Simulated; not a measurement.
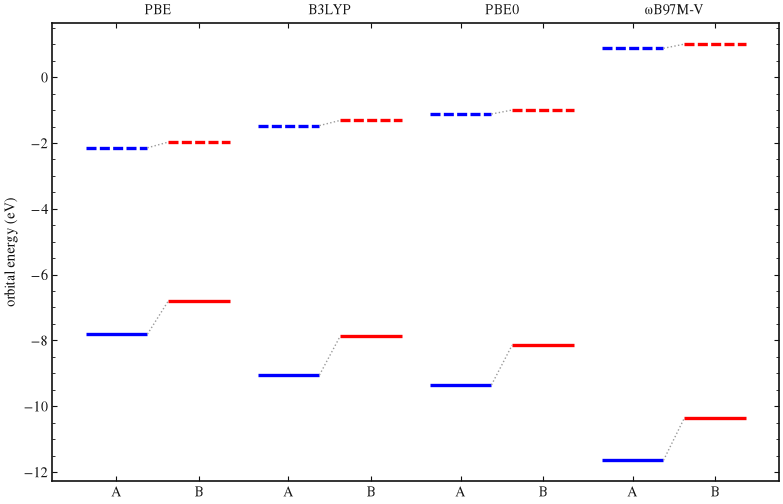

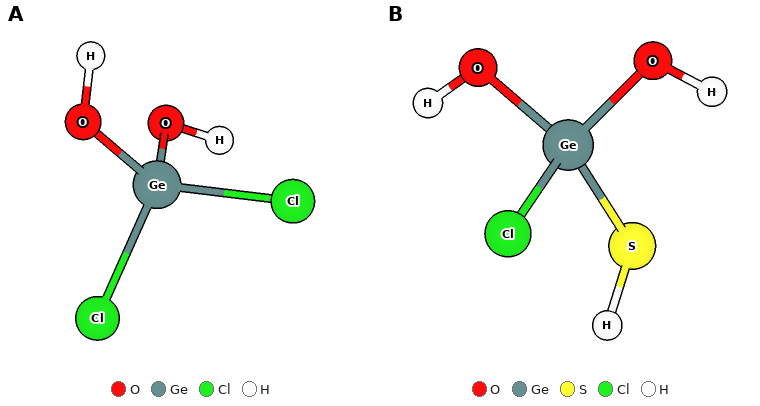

One change: A, GeH₂O₂Cl₂ (SMILES [OH][Ge]([OH])([Cl])[Cl]), becomes B, GeH₃SO₂Cl (SMILES [OH][Ge]([OH])([SH])[Cl]). Cl on Ge is replaced by SH. HOMO (solid) and LUMO (dashed) computed in def2-TZVPP at PBE0-D4/def2-TZVP geometries, both minima by their frequencies, gas phase. Empty levels above zero depend strongly on the basis.

### What does the change do to HOMO and LUMO?

PBE: the HOMO rises by 1.00 eV, the LUMO rises by 0.17 eV, and the separation goes from 5.67 to 4.84 eV. B3LYP: the HOMO rises by 1.18 eV, the LUMO rises by 0.16 eV, and the separation goes from 7.58 to 6.56 eV. PBE0: the HOMO rises by 1.21 eV, the LUMO rises by 0.12 eV, and the separation goes from 8.23 to 7.15 eV. ωB97M-V: the HOMO rises by 1.27 eV, the LUMO rises by 0.13 eV, and the separation goes from 12.52 to 11.38 eV.

### Do the functionals agree on the effect?

They agree on the direction for both levels; the HOMO shift lies between 1.00 and 1.27 eV and the LUMO shift between 0.12 and 0.17 eV, while the separations themselves differ by up to 6.9 eV between functionals.
